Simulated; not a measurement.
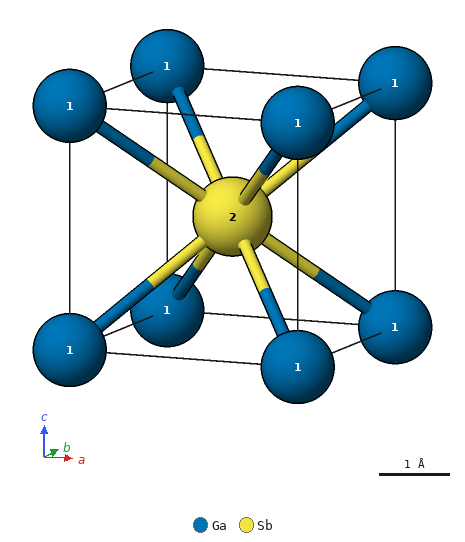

*The structure (ball-and-stick view of the cell of the calculation, seen slightly off an axis; atoms are numbered from 1 in the order of the input).*

Near neighbours in the crystal (not all of them lie inside the picture): Ga has 8 Sb at 3.10 Å; Sb has 8 Ga at 3.10 Å.

# Run report: GaSb, Wannier-function calculation

System: GaSb (Pm-3m, 2 atoms in the cell).
Method: maximally localised Wannier functions of PBE bands, plane waves, PAW, no spin polarisation.

The structure was built on a prototype by a generator. The geometry comes from this level: r2SCAN. It belongs to a series of runs on one base structure; here: all s p, disentangled. Figures and captions count atoms from 1; the log counts them from 0 in places.

### The program's output
```
scf.n_extra_bands = 8 over 14 filled bands (N_el = 28.0): the run solves 22 bands
Engine: dft, aarch64-unknown-linux-gnu
Pseudopotentials: kind: paw
Pseudopotential: Ga, paw, valence charge 13, recommended cutoff 420 eV (normal), Ga.paw
Pseudopotential: Sb, paw, valence charge 15, recommended cutoff 420 eV (normal), Sb.paw
Functional definition: PBE
  parameter kappa = 0.804
  parameter beta = 0.06672455060314922
  exchange = pbe_x(kappa = kappa, mu = beta*pi^2/3)
  correlation = pbe_c(beta = beta)
Crystal: 2 atoms, lattice volume = 45.953 Å³
Basis set: ecut = 420 eV, 895 PW (Γ)
Bands: 22, of which v1, the nominal top of the filled ones, is band 14 counted from 1 (13 counted from 0)
Symmetry: 48 space group operations
Space group: Pm-3m (ITA 221), of the structure as read, at distance tolerance 3.6e-5 Å
k-points: 20 of 216
Non-local potential: Ga, projectors of the file, l = 0: 2, l = 1: 2, l = 2: 3, l = 3: 1
Non-local potential: Sb, projectors of the file, l = 0: 2, l = 1: 2, l = 2: 2, l = 3: 2
PAW form: soft (Blöchl's): semilocal exchange-correlation on the pseudo side does not see the compensation charge
PAW one-centre angular grid: Ga, 590 points (default); XC on 64 Gauss nodes
PAW one-centre angular grid: Sb, 590 points (default); XC on 64 Gauss nodes
Initial density: superposition of atomic densities (neutral atoms: chi_scale 0, normalization atom), corrected by the library's trained network
Initial wavefunctions: pseudopotential atomic-orbital guess
Functional: x = pbe(κ = 0.804, μ = 0.2195149727645171), c = pbe(β = 0.06672455060314922)
SCF iter   1: F=—  HF=-10267.247834 eV  |F-HF|=—  |Δ(HF+E_count)|=         —  Δρ=1.29e-3  dr2=8.21e-4  ethr=1.77e-3  ⟨swp⟩=6.6  Hψ=2307  notcnv=0
preconditioner: auto → Kerker (q_TF=auto, 2.512 Å⁻¹)  [metal: Δε(μ)=0.028 eV  Ē_g=17.664 eV  σ=0.020 eV  W_gap=0.34  n_scr=18 (ndim 8)  ℏωp=23.2 eV  f_vac=0.000  D(μ)=2.48/eV (n_scr^D=26)]
SCF iter   2: F=—  HF=-10267.246848 eV  |F-HF|=—  |Δ(HF+E_count)|=   9.86e-4  Δρ=7.23e-4  dr2=2.07e-4  ethr=2.93e-6  ⟨swp⟩=2.0  Hψ=909  notcnv=0  defer=33
SCF iter   3: F=—  HF=-10267.246847 eV  |F-HF|=—  |Δ(HF+E_count)|=   1.74e-6  Δρ=2.65e-4  dr2=3.24e-5  ethr=7.40e-7  ⟨swp⟩=2.3  Hψ=676  notcnv=0  defer=33
SCF iter   4: F=—  HF=-10267.246849 eV  |F-HF|=—  |Δ(HF+E_count)|=   2.50e-6  Δρ=8.89e-5  dr2=2.54e-6  ethr=1.16e-7  ⟨swp⟩=2.4  Hψ=519  notcnv=0  defer=33
SCF iter   5: F=—  HF=-10267.246849 eV  |F-HF|=—  |Δ(HF+E_count)|=   2.57e-7  Δρ=3.03e-5  dr2=3.68e-7  ethr=9.08e-9  ⟨swp⟩=2.0  Hψ=655  notcnv=0  defer=33
SCF iter   6: F=—  HF=-10267.246849 eV  |F-HF|=—  |Δ(HF+E_count)|=   4.10e-7  Δρ=1.85e-5  dr2=1.23e-7  ethr=3.57e-10  ⟨swp⟩=7.2  Hψ=1923  notcnv=0
SCF iter   7: F=-10267.246849 eV  HF=-10267.246849 eV  |F-HF|=5.02e-10  |Δ(HF+E_count)|=   3.20e-8  Δρ=2.87e-6  dr2=2.88e-9  ethr=3.57e-10  ⟨swp⟩=2.2  Hψ=843  notcnv=0
SCF 1 converged in 7 iterations: F = -10267.246849 eV  dr2 = 2.88e-9
  greatest PAW one-centre occupation: 0.996 electrons in one spin orbital (limit 2), on the Sb atom at site 1 (counted from 0), in its partial waves of l = 2
```

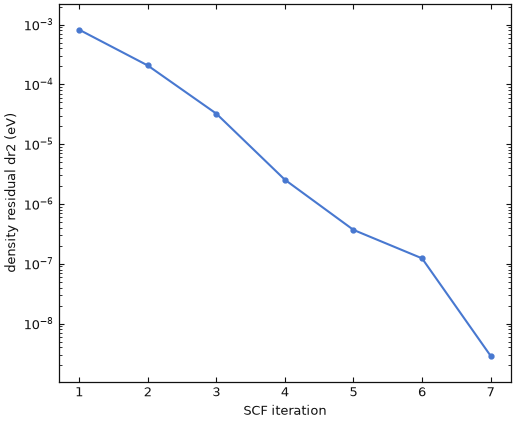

*Convergence of the self-consistent field: density residual dr2 against the SCF iteration.*

The residual falls at every step.

```
NSCF: frozen V_eff on 62 k-points
NSCF: frozen V_eff on 23 k-points
WARN: eigensolver did not converge in 2 slots of this pass, the one above among them; of largest residual over every band (k=22): 1 band(s) unlocked (lowest unlocked band 20, counted from 0; max residual 2.15e-5 eV among the unlocked bands, 2.15e-5 eV over every band); of lowest unlocked band (k=22): band 20
the Wannier pass solved 23 of the 216 points of its mesh, and has the states at the others by symmetry: states obtained by the crystal's operations at points that were solved too leave a residual of 1.97e-13 eV (read by the count's bands and the next), within 4.76e-6 eV
NSCF: frozen V_eff on 23 k-points
the Wannier pass solved 23 of the 216 points of its mesh, and has the states at the others by symmetry: states obtained by the crystal's operations at points that were solved too leave a residual of 3.54e-13 eV (read by the count's bands and the next), within 4.76e-6 eV
NSCF: frozen V_eff on 23 k-points
the Wannier pass solved 23 of the 216 points of its mesh, and has the states at the others by symmetry: states obtained by the crystal's operations at points that were solved too leave a residual of 5.78e-13 eV (read by the count's bands and the next), within 4.76e-6 eV
SCF converged after 7 iterations
Free energy (F): -10267.246849 eV
Harris-Foulkes:  -10267.246849 eV  (|F-HF|=5.02e-10)
Internal energy: -10267.244162 eV  (E = F + TS)
E sigma→0 (E₀):  -10267.245505 eV
Entropy (-TS):   -0.002687 eV (-1.343 meV/atom)
Fermi energy:    10.755259 eV
--- Per-component energies (eV) ---
  E_band       = -177.307875
  E_kinetic    = 321.177904
  E_local      = -3227.529526  (includes V_loc(G=0)·N_el)
  E_nonlocal   = 783.561044
  E_hartree    = 1499.036289
  E_xc         = -208.039762
  E_vxc        = -154.591123  (∫ρ·V_xc dr)
  E_paw        = -6559.696200  (= ΣΔE_a)
  E_vpaw       = -897.999549  (= ΣTr[D̂ρ^β])
  E_aug_tail   = -0.000114  (compensation charges beyond the density's cutoff)
  E_ewald      = -2875.753797
  E_smearing   = -0.002687  (= −TS)
  E_closure    = -0.000000  (closes the sum)
  Σ components = -10267.246849   (vs F -10267.246849, Δ=0.00e0)
--- Band table (eV; the first three rows and the last of 20) ---
  k-point 0: bands = ["-18.4382", "-18.4382", "-18.4037", "-18.4037", "-18.4037", "-4.0232", "-4.0232", "-3.9720", "-3.9720", "-3.9720", "-1.4761", "8.7287", "10.2110", "10.2110", "10.2110", "14.8654", "14.8654", "19.5683", "19.5683", "19.5683", "24.4375", "24.4375"]
  k-point 1: bands = ["-18.4379", "-18.4291", "-18.4063", "-18.4063", "-18.4035", "-4.0223", "-4.0108", "-3.9784", "-3.9784", "-3.9719", "-1.1666", "6.8315", "10.5543", "10.5543", "10.8516", "15.1458", "16.9660", "18.0840", "18.2873", "18.2873", "22.1067", "23.5299"]
  k-point 2: bands = ["-18.4372", "-18.4113", "-18.4113", "-18.4108", "-18.4029", "-4.0205", "-3.9912", "-3.9912", "-3.9866", "-3.9716", "-0.2878", "4.2748", "11.5202", "11.5202", "11.8405", "15.5123", "15.9713", "15.9713", "15.9849", "19.5150", "21.3558", "24.2878"]
  k-point 19: bands = ["-18.4247", "-18.4247", "-18.4247", "-18.3812", "-18.3812", "-4.0298", "-4.0298", "-4.0298", "-3.9355", "-3.9355", "3.5319", "7.4754", "8.3260", "8.3260", "8.3260", "10.0978", "10.0978", "10.0978", "29.6337", "29.6337", "29.6337", "30.2960"]
Wannier search: line search 1 of at most 3000: gauge-dependent spread (as the search counts it) 6.2683217 Å², largest recent change 2.1e0 Å² and fall left 4.1e-3 Å² against conv_tol 1.0e-8 Å², 0 stops escaped
WARN: [file] by an estimate from the overlaps, the levels of the selected subspace lie 0.023 eV from the frozen bands on average, midway between mesh points. Up to 0.02 eV counts as a good interpolation. More projections, another frozen window or a finer output.wannier.kmesh can bring them closer
```

### File rho_z.tsv
```
# z_ang	rho[e/angstrom^3]
# format = dft-planar-average/11
# lattice	3.581818481	0.000000000	0.000000000
# lattice	0.000000000	3.581818481	0.000000000
# lattice	0.000000000	0.000000000	3.581818481
# sites	2
# site	31	0.000000000	0.000000000	0.000000000
# site	51	1.790909240	1.790909240	1.790909240
0.000000	1.407200e0
0.149242	1.158209e0
0.298485	6.959554e-1
0.447727	3.889302e-1
0.596970	2.667875e-1
0.746212	2.325854e-1
0.895455	2.364854e-1
1.044697	2.732341e-1
1.193939	3.615115e-1
1.343182	5.357504e-1
1.492424	8.000392e-1
1.641667	1.067227e0
1.790909	1.183114e0
1.940152	1.067227e0
2.089394	8.000392e-1
2.238637	5.357504e-1
2.387879	3.615115e-1
2.537121	2.732341e-1
2.686364	2.364854e-1
2.835606	2.325854e-1
2.984849	2.667875e-1
3.134091	3.889302e-1
3.283334	6.959554e-1
3.432576	1.158209e0
```

### File v_z.tsv
```
# z_ang	v_es[eV]	v_tot[eV]
# format = dft-planar-average/11
# xc	pbe
# density_cutoff_ev	1680
# datasets	Ga=:simpson_from_first_knot:soft	Sb=:simpson_from_first_knot:soft
# lattice	3.581818481	0.000000000	0.000000000
# lattice	0.000000000	3.581818481	0.000000000
# lattice	0.000000000	0.000000000	3.581818481
# sites	2
# site	31	0.000000000	0.000000000	0.000000000
# site	51	1.790909240	1.790909240	1.790909240
0.000000	6.654758e0	-3.583343e0
0.149242	6.732490e0	-3.452774e0
0.298485	6.958074e0	-3.103823e0
0.447727	7.295766e0	-2.608403e0
0.596970	7.682793e0	-2.058610e0
0.746212	7.914222e0	-1.764063e0
0.895455	7.690877e0	-2.072321e0
1.044697	6.930979e0	-3.053841e0
1.193939	5.963682e0	-4.377420e0
1.343182	5.123258e0	-5.626096e0
1.492424	4.507113e0	-6.599491e0
1.641667	4.141832e0	-7.207904e0
1.790909	4.020024e0	-7.416722e0
1.940152	4.141832e0	-7.207904e0
2.089394	4.507113e0	-6.599491e0
2.238637	5.123258e0	-5.626096e0
2.387879	5.963682e0	-4.377420e0
2.537121	6.930979e0	-3.053841e0
2.686364	7.690877e0	-2.072321e0
2.835606	7.914222e0	-1.764063e0
2.984849	7.682793e0	-2.058610e0
3.134091	7.295766e0	-2.608403e0
3.283334	6.958074e0	-3.103823e0
3.432576	6.732490e0	-3.452774e0
```

### File wannier.spreads.toml
```
omega_i_ang2 = 13.304018031915348
omega_d_ang2 = 0.007682270201978128
omega_od_ang2 = 3.4346012713505876
omega_total_ang2 = 16.746301573467914
least_projectability = 0.8585110013125826
b_vectors_match_mmn = true
n_iter = 52
converged = true
rejected_fitted_steps = 0
dis_converged = true
dis_n_iter = 83
dis_n_moved = 0
dis_level_miss = 0.02343399443363874

[[wannier]]
r = [2.1575672449327303, 1.4354790010333964, 1.435276787261552]
spread = 1.9738633376111565

[[wannier]]
r = [1.1951967117884292, 1.671395892329858, 1.6713979064322895]
spread = 1.9875059158141486

[[wannier]]
r = [1.899889501511268, 1.6783460039880291, 2.389907443331843]
spread = 1.9918839561817698

[[wannier]]
r = [1.8998180254030184, 2.3899676201564977, 1.678597128824271]
spread = 1.991889250463764

[[wannier]]
r = [-0.3799825791274623, -0.37015756787566506, -0.37015845310184686]
spread = 2.1855630641718253

[[wannier]]
r = [0.6195150188876373, -0.12275212503276924, -0.1227543474201395]
spread = 2.2019267532457336

[[wannier]]
r = [-0.11356538838377603, 0.6224425815171639, -0.1165541047118124]
spread = 2.2068337083480802

[[wannier]]
r = [-0.1135628429231459, -0.11655888146814475, 0.6224409076733884]
spread = 2.206835587631133

[[curvature_check]]
after_line_search = 11
omega_tilde_before_ang2 = 6.245867326416585
krylov_steps = 36
lowest_ritz_value_ang2 = -3.662307716714574
residual_ang2 = 6.686387675941933e-9
settled = true
first_negative_step = 3
curvature_along_ang2 = -3.7837753488455186
angle_rad = 1.165528759372181
omega_tilde_after_ang2 = 3.662813465073434
outcome = "escaped"

[[curvature_check]]
after_line_search = 52
omega_tilde_before_ang2 = 3.4422835415525657
krylov_steps = 45
lowest_ritz_value_ang2 = 0.01370750074481569
residual_ang2 = 1.1559847009324263e-10
settled = true
outcome = "no-negative-curvature"
```

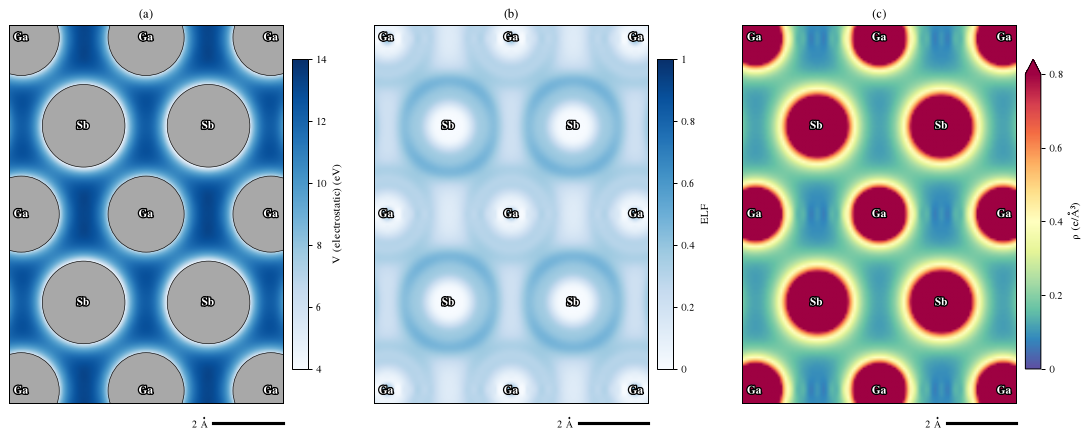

*(a) electrostatic potential energy of an electron; (b) ELF; (c) valence pseudo-density on the (101̄) plane of the conventional cell. Grey discs, where drawn, cover atomic cores.*

The plane passes through Ga and Sb nuclei. Ga–Sb (3.10 Å): ρ is about 0.19 e/Å³ halfway; the ELF is about 0.40 at the midpoint. Away from the nuclei the density in this plane falls to 0.07 e/Å³ at its lowest. The strong features right at Ga lie inside the PAW spheres (semicore, d or f shells) and say nothing about bonding. Outside the cores the potential energy rises away from the atoms and is highest about 1.8 Å from the nearest atoms; outside the discs it spans about 9 eV, and its zero is arbitrary. The fields are those of the smooth PAW valence density.

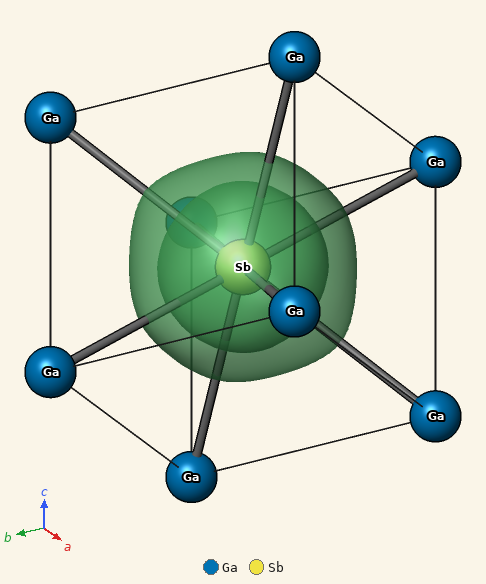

*Isosurface of the electron localisation function at 0.4 (green), seen at an oblique angle. Only the valence region is drawn (cores and ρ < 0.01 e/Å³ removed). Sticks mark near contacts. The outline is the cell set on symmetry axes.*

Values along the shortest contacts: Ga–Sb (3.10 Å): the ELF is about 0.40 at the midpoint.

The run was set up as follows.

### Input
```yaml
crystal:
  lattice:
    - [3.5818184809, 0.0, 0.0]
    - [0.0, 3.5818184809, 0.0]
    - [0.0, 0.0, 3.5818184809]
  atoms:
    - { symbol: Ga, position: [0.0, 0.0, 0.0] }
    - { symbol: Sb, position: [0.5, 0.5, 0.5] }
kpoints:
  mp_grid: { grid: [6, 6, 6] }
  band_path:
    path:
      - [[0.0, 0.0, 0.0], [1.076688462136e-50, 0.5, 1.011909958075e-68], [0.5, 0.5, 5.37696132475e-35], [0.0, 0.0, 0.0], [0.5, 0.5, 0.5], [1.076688462136e-50, 0.5, 1.011909958075e-68]]
      - [[0.5, 0.5, 0.5], [0.5, 0.5, 5.37696132475e-35]]
    npoints: 10
hamiltonian:
  xc: pbe
scf:
  occupations: { method: fermi_dirac, width: 0.02 }
  n_extra_bands: 8
output:
  forces: false
  stress: false
  eigenvalues: true
  wannier:
    kmesh: [6, 6, 6]
    projections:
      - { species: Sb, l: s, shell: 5 }
      - { species: Sb, l: p, shell: 5 }
      - { species: Ga, l: s, shell: 4 }
      - { species: Ga, l: p, shell: 4 }
    minimise: true
    write_hr: true
    conv_tol: 1.0e-08
    max_iter: 3000
    disentanglement: { window: [-13.54, 28.46], frozen_window: [4.46, 13.96] }
  write_density: true
  write_potential: true
  elf: true
  volumetric_format: npy
```

### File wannier.win
```
! dft wannier90 interface
! projections by site (counted from 0) and shell: 1 5S, 1 5P, 0 4S, 0 4P
! states of the run's bands (counted from 1): 1-5, 11-29
num_bands = 24
num_wann  = 8
num_iter  = 2000
conv_tol = 1e-8
conv_window = 5
dis_win_min = -13.54
dis_win_max = 28.46
dis_froz_min = 4.46
dis_froz_max = 13.96
dis_num_iter = 10000
guiding_centres = true
write_hr = true

begin unit_cell_cart
Ang
             3.5818184809                      0.0                      0.0
                      0.0             3.5818184809                      0.0
                      0.0                      0.0             3.5818184809
end unit_cell_cart

begin atoms_frac
Ga                       0.0                      0.0                      0.0
Sb                       0.5                      0.5                      0.5
end atoms_frac

mp_grid = 6 6 6
```

Launch command:
```bash
dft run input.yaml --threads 4 --pin off --max-ram 3686MiB --backend cpu --events-out ev --progress --plain --runs-dir out
```

### Summary

| quantity | value |
| --- | --- |
| outcome | converged |
| space group (tolerance 0.01 Å) | Pm-3m (221) |
| electrons treated | 28 |
| free energy | −10267.2468 eV |
| total spread of the Wannier functions | 16.746 Å² |
| Fermi energy | 10.755 eV |
| band gap | none (metallic) |
| hardware | 4 threads of Arm Neoverse V1, 24 GiB of memory available, shared host |
| wall time | 4.2 s (CPU time 14 s) |
| peak memory | 0.45 GiB |

The program warns: the eigensolver left some states unconverged.
